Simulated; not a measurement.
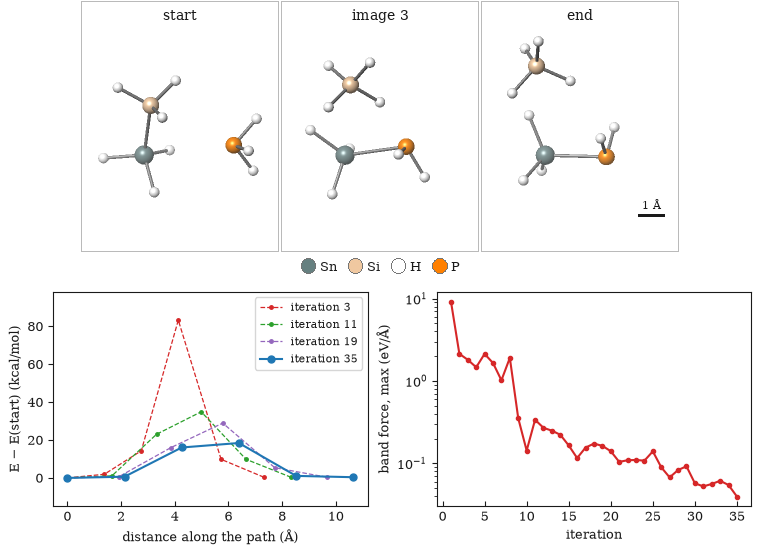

NEB run on SnSiPH9, made up of SnSiH6 and PH₃. Images are numbered from 0 (start) to 5 (end). The plot follows the band through its iterations. The picture is a ball-and-stick view, seen from a free direction.

Method: RKS PBE0-D4/def2-SVP. Settings: 4 movable images; no climbing image; force threshold 0.05 eV/Å; iteration limit 60; starting path through a guess of the saddle point.

**How did the profile develop, and is the result final?**

The run is converged, with reservations. The band converged in 35 iterations. The largest component of the band force went from 9.2 to 0.039 eV/Å. No image climbed, so the highest image needn't lie on the saddle point, and the true maximum along this path can be higher. The first iteration put the highest image at 139.5 kcal/mol. The highest point, image 3, lies 18.4 kcal/mol above the start and 18.0 kcal/mol above the end; the end is at +0.4 kcal/mol relative to the start.

Limits of the set-up: the start holds two separate molecules, 3.5 Å apart at their closest, whose relative position is a soft coordinate.

The run took 7.1 min on 2 threads of Arm Neoverse V1, on a shared host, peak memory 0.27 GiB.
